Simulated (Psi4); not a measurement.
# B3LYP/6-31G(d) (spherical functions) run of AlNH3OF (SMILES [NH2][Al]([OH])[F])

Aim: the vertical ionisation energy of AlNH3OF at B3LYP/6-31G* (spherical functions), from 2 runs. 

The calculation is run with Psi4 1.11.

### 1 The system as given

AlNH3OF has 7 atoms, charge 0, and is taken as a singlet. SMILES: `[NH2][Al]([OH])[F]`. The coordinates come from a PBE0-D4/def2-TZVP relaxation. This is one conformer, not always the lowest.

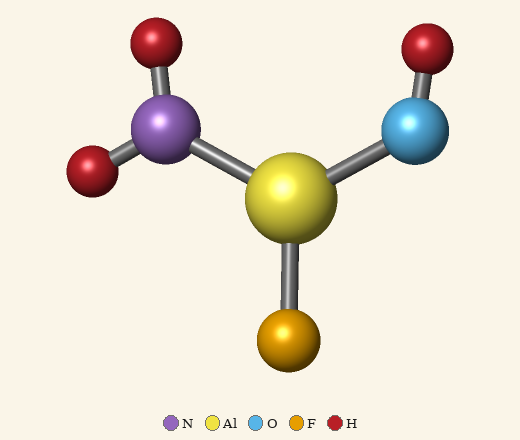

Viewed from a chosen angle; nitrogen purple, aluminium yellow, oxygen blue, fluorine amber, hydrogen red.

### 2 Energy and forces at B3LYP/6-31G(d) (spherical functions)

File calc.dat:

```
memory 2200 mb

molecule molecule1 {
  0 1
  N
  Al 1 1.755022
  O 2 1.685314 1 124.92847
  F 2 1.644151 3 116.99674 1 -179.99075
  H 1 1.006467 2 123.70293 4 -0.02469
  H 1 1.005602 5 110.5708 2 179.98801
  H 3 0.954141 2 124.9467 4 179.92136
  symmetry c1
  no_reorient
  no_com
}

set globals {
  basis 6-31G*
  puream true
  e_convergence 1e-09
  d_convergence 1e-08
  scf_type pk
  dft_radial_points 99
  dft_spherical_points 590
}

e = gradient('b3lyp')
```

The run is started by

```sh
$ psi4 -i calc.dat -o calc.out -n 1
```

calc.out:

```text
[...]
  Running in c1 symmetry.
[...]
  Nuclear repulsion =  160.681148246364216
[...]
  Multiplicity = 1
[...]
  Nalpha       = 20
  Nbeta        = 20
[...]
    Number of basis functions: 66
[...]
   @RKS iter   1:  -473.68377459530444   -3.63389e-01   1.73211e-02 DIIS/ADIIS
[...]
   @RKS iter  11:  -474.20251143660312   -9.09495e-13   2.97301e-09 DIIS
[...]
    Orbital Energies [Eh]
    ---------------------
    Doubly Occupied:
       1A    -56.036377     2A    -24.637585     3A    -19.124455
       4A    -14.300635     5A     -4.135202     6A     -2.691135
       7A     -2.686820     8A     -2.685823     9A     -1.119547
      10A     -0.971345    11A     -0.829641    12A     -0.505824
      13A     -0.483882    14A     -0.438878    15A     -0.405074
      16A     -0.383267    17A     -0.372496    18A     -0.330120
      19A     -0.317276    20A     -0.258442
[...]
  @RKS Final Energy:  -474.20251143660312
   => Energetics <=
    Nuclear Repulsion Energy =            160.6811482463642164
    One-Electron Energy =                -977.7571113239598617
    Two-Electron Energy =                 380.0079644641808727
    DFT Exchange-Correlation Energy =     -37.1345128231884303
    Empirical Dispersion Energy =           0.0000000000000000
    VV10 Nonlocal Energy =                  0.0000000000000000
    Total Energy =                       -474.2025114366031175
[...]
 Multipole Moments:
 ------------------------------------------------------------------------------------
     Multipole            Electronic (a.u.)      Nuclear  (a.u.)        Total (a.u.)
 ------------------------------------------------------------------------------------
 L = 1.  Multiply by 2.5417464519 to convert [e a0] to [Debye]
 Dipole X            :          0.0005113           -0.0015746           -0.0010632
 Dipole Y            :          2.7357770           -3.5287688           -0.7929918
 Dipole Z            :          3.3721855           -4.5059708           -1.1337853
 Magnitude           :                                                    1.3835846
[...]
  -Total Gradient:
     Atom            X                  Y                   Z
    ------   -----------------  -----------------  -----------------
       1        0.000004028984     0.000351289672     0.002595353608
       2       -0.000004594090    -0.003151892510     0.000863795082
       3       -0.000004692523     0.000293362786    -0.009656442540
       4       -0.000000710481    -0.005234213860    -0.003187918970
       5        0.000000007667    -0.004201119563     0.002776757250
       6       -0.000001025103     0.004083700082     0.003270481133
       7        0.000007040970     0.007895547782     0.003346377013
[...]
```

Run time: 13 s. Hardware: 1 thread of Intel Xeon Platinum 8488C (Sapphire Rapids), shared host; peak memory 0.87 GiB.

### 3 The doublet cation, same level

File calc.inp:

```
memory 2200 MB

molecule {
  1 2
  N     -0.569800     0.926800    -0.530800
  Al    -0.133300    -0.630000     0.151800
  O      1.368400    -1.004200     0.819000
  F     -1.265600    -1.822100     0.146500
  H     -1.473200     1.130200    -0.925100
  H      0.029600     1.732300    -0.586700
  H      2.105200    -0.401000     0.879500
  symmetry c1
  no_reorient
  no_com
}

set {
  basis                6-31G*
  reference            uks
  puream               true
  e_convergence        1e-09
  d_convergence        1e-08
  scf_type             pk
  dft_radial_points    99
  dft_spherical_points 590
  maxiter              100
}

gradient('b3lyp')
```

The run is started by

```sh
$ psi4 -n 1 calc.inp calc.out
```

calc.out:

```text
[...]
  Running in c1 symmetry.
[...]
  Nuclear repulsion =  160.681135521526301
[...]
  Multiplicity = 2
[...]
  Nalpha       = 20
  Nbeta        = 19
[...]
    Number of basis functions: 66
[...]
   @UKS iter   1:  -473.51570144655716   -1.95316e-01   1.35953e-02 ADIIS/DIIS
[...]
   @UKS iter  15:  -473.83505817716787   -1.70530e-12   8.15787e-09 DIIS
[...]
   @S^2 Observed:                7.583126834E-01
[...]
    Orbital Energies [Eh]
    ---------------------
    Alpha Occupied:
       1A    -56.301377     2A    -24.843908     3A    -19.379328
       4A    -14.680185     5A     -4.399144     6A     -2.954807
       7A     -2.951389     8A     -2.949347     9A     -1.321980
      10A     -1.219339    11A     -1.193862    12A     -0.818192
      13A     -0.769285    14A     -0.731267    15A     -0.655150
      16A     -0.622505    17A     -0.583826    18A     -0.577330
      19A     -0.572489    20A     -0.565472
    Alpha Virtual:
      21A     -0.241889    22A     -0.189343    23A     -0.147073
      24A     -0.136430    25A     -0.115872    26A     -0.063605
[...]
  @UKS Final Energy:  -473.83505817716787
   => Energetics <=
    Nuclear Repulsion Energy =            160.6811355215263006
    One-Electron Energy =                -967.2825838287947136
    Two-Electron Energy =                 369.6122665354345713
    DFT Exchange-Correlation Energy =     -36.8458764053340673
    Empirical Dispersion Energy =           0.0000000000000000
    VV10 Nonlocal Energy =                  0.0000000000000000
    Total Energy =                       -473.8350581771678662
[...]
 Multipole Moments:
 ------------------------------------------------------------------------------------
     Multipole            Electronic (a.u.)      Nuclear  (a.u.)        Total (a.u.)
 ------------------------------------------------------------------------------------
 L = 1.  Multiply by 2.5417464519 to convert [e a0] to [Debye]
 Dipole X            :         10.5402535          -10.3993518            0.1409017
 Dipole Y            :         46.6223466          -44.7362425            1.8861041
 Dipole Z            :        -10.9971523           10.3859348           -0.6112175
 Magnitude           :                                                    1.9876692
[...]
  -Total Gradient:
     Atom            X                  Y                   Z
    ------   -----------------  -----------------  -----------------
       1        0.005854213348    -0.035011034199     0.013935586534
       2        0.003216295675     0.079231631916    -0.025596031612
       3        0.004069529351    -0.002826820452     0.002418185191
       4       -0.003137631649    -0.013755478077     0.003513886919
       5        0.017969280419    -0.004366474797     0.007942586492
       6       -0.010222918037    -0.016563045190     0.001904380556
       7       -0.017781534062    -0.006731340103    -0.004122721284
[...]
```

Run time: 23 s. Hardware: 1 thread of Intel Xeon Platinum 8488C (Sapphire Rapids), shared host; peak memory 0.87 GiB.

### 4 Summary of results

Level: B3LYP/6-31G* (spherical functions).

```
                                          quantity          value
                     singlet AlNH3OF: total energy  -474.20251 Eh
                    singlet AlNH3OF: dipole moment         3.52 D
                      singlet AlNH3OF: HOMO energy       -7.03 eV
                      singlet AlNH3OF: LUMO energy       -0.41 eV
                    singlet AlNH3OF: HOMO–LUMO gap        6.62 eV
         singlet AlNH3OF: largest force on an atom     0.497 eV/Å
                      doublet cation: total energy  -473.83506 Eh
doublet cation: HOMO energy (highest over α and β)      -14.46 eV
 doublet cation: LUMO energy (lowest over α and β)      -12.87 eV
                              doublet cation: ⟨S²⟩          0.758
          doublet cation: largest force on an atom     4.285 eV/Å
vertical ionisation energy (to the doublet cation)       9.999 eV
```

In words: The vertical ionisation energy comes to 10.00 eV (965 kJ/mol). The largest force (singlet AlNH3OF) is 0.50 eV/Å: the shape isn't a stationary point for this species at this level. The negative HOMO energy of the first species, 7.03 eV, lies 2.97 eV below that difference.
